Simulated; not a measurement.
```sh
dft run in.yaml --threads 2 --pin off --events-out ev --progress --plain --max-ram 4352MiB
```

```yaml
crystal:
  periodic: [false, false, false]
  atoms:
    - {symbol: C, position_ang: [-1.223274, 0.899179, -0.576048]}
    - {symbol: C, position_ang: [2.316343, -1.347302, 1.350130]}
    - {symbol: O, position_ang: [2.526829, -2.297918, 0.611886]}
    - {symbol: H, position_ang: [-1.890159, 0.171334, -1.042976]}
    - {symbol: H, position_ang: [-0.850628, 1.588387, -1.336913]}
    - {symbol: H, position_ang: [-1.774230, 1.460560, 0.181347]}
    - {symbol: H, position_ang: [-0.379633, 0.377534, -0.106315]}
    - {symbol: H, position_ang: [1.373528, -0.666499, 0.907788]}
basis:
  gaussian: {orbitals: "def2-TZVPPD.json"}
total_charge: -1
hamiltonian: {xc: pbe, dispersion: d4}
```

What structure does this define?

Formula C2H5O(-). Judged by distances it falls into 2 fragments: CH4, CHO. Coordination: 1 C tetrahedral; 1 C bent.

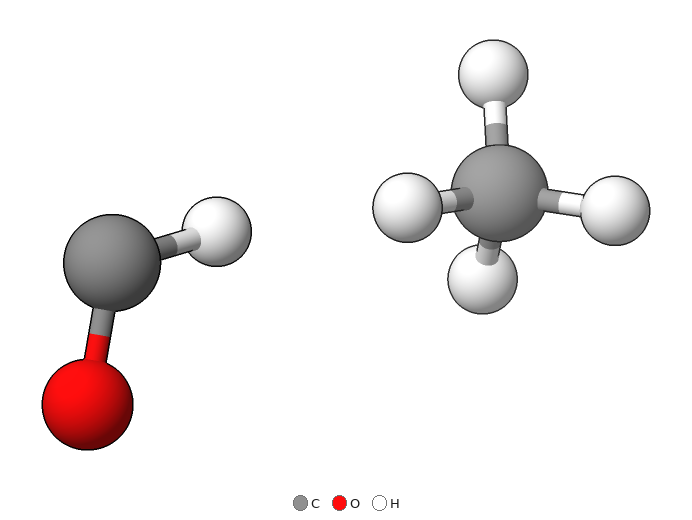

Run time: the PBE-D4/def2-TZVPPD run behind this (8 atoms in its input) took 1.1 s of wall time on 2 threads of Intel Xeon 6975P-C. The host was shared with other jobs. The program was a development build.
